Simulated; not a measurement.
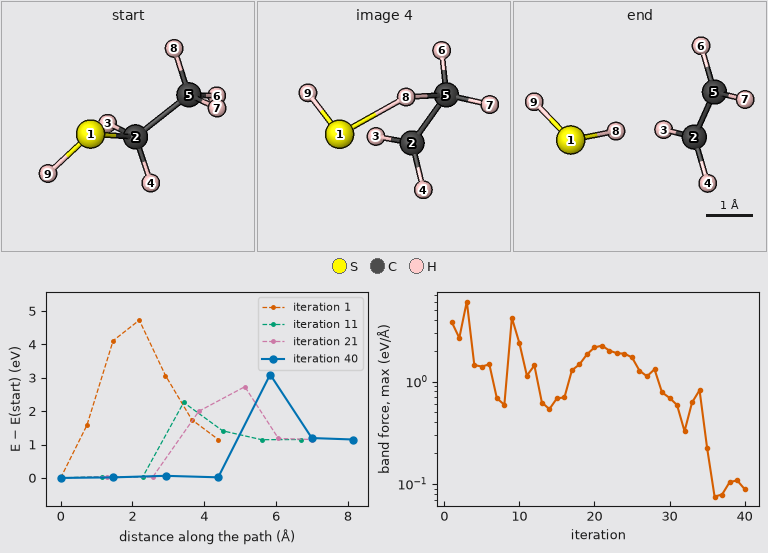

A nudged-elastic-band calculation for C₂H₆S. Images are numbered from 0 (start) to 6 (end). The plot follows the band through its iterations. Style: ball-and-stick. Shown from a free direction.

These are results of an electronic-structure code, RKS PBE0-D4/def2-SVP, not measurements. Settings: 5 movable images; climbing image.

### Judge this run.

The result isn't final. The band hadn't converged when the run stopped after 40 iterations. The largest component of the band force went from 3.8 to 0.089 eV/Å. The barrier read from it is provisional, though the highest image hardly moved in the last two iterations. The largest force component is 0.29 eV/Å at the start and 0.26 eV/Å at the end; unless such forces sit on atoms held in place, that end is no minimum, and the barrier measured from it can be far off. The first iteration put the highest image at 4.73 eV. The energy climbs by 3.10 eV to image 4 and then falls by 1.95 eV, so the end point sits at +1.15 eV.

Timing: the run behind this (9 atoms in its input) lasted 3.3 min of wall time on 2 threads (processor not recorded). Command: `dft run in.yaml --threads 2 --pin off --events-out ev --progress --plain --max-ram 4352MiB`. The program was a development build.
